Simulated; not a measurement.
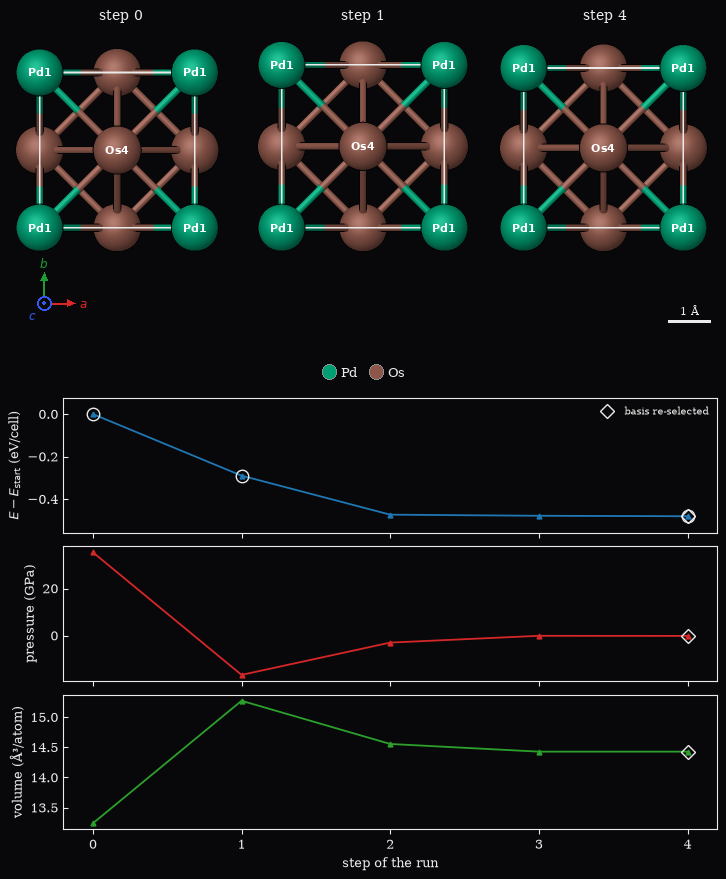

Frames of a relaxation of solid Os3Pd (built on the Cu3Au (L1_2)_221 type) (coarse preliminary run), marked on the history of the run. The picture is a ball-and-stick view of the cell of the calculation, seen along the c axis.

Case: Cu3Au (L1_2) type (Pm-3m, No. 221).

Method: DFT PBE, scalar-relativistic, plane waves, PAW. Set-up: plane-wave cutoff 420 eV; k-point mesh 4 × 4 × 4; occupations gaussian; smearing width 0.1 eV; no spin polarisation; cell and atoms relaxed; force threshold 0.04 eV/Å; at most 70 steps.

### What happens along the run?

No atom moves by more than 0.005 Å relative to the cell. The volume changes by +9.0 %, with a = b = c 3.755 → 3.864 Å (+2.9 %). Among the contacts that change: Os–Pd 2.655 → 2.733 Å, Os–Os 2.655 → 2.733 Å. The space group stays Pm-3m (No. 221). After 3 accepted moves (4 points after the start) the energy has fallen by 0.480 eV per cell of the calculation. All forces vanish by symmetry, so only the cell relaxes. Pressure: 35.37 GPa at the start and −0.14 GPa at the end. The SCF was repeated once at an unchanged geometry on a basis and grid sized afresh for the cell, which shifted the energy by 2.2 meV per cell of the calculation at most. The run took 7.5 s on 1 thread of Intel(R) Xeon(R) 6975P-C (Granite Rapids) (shared host), peak memory 0.34 GiB. From step 0 to 1: volume +15.3 %, energy −0.290 eV per cell of the calculation. From step 1 to 4: volume −5.5 %, energy −0.191 eV per cell of the calculation.

Limits of the set-up: the k-point mesh is coarse for a cell with partly filled bands.
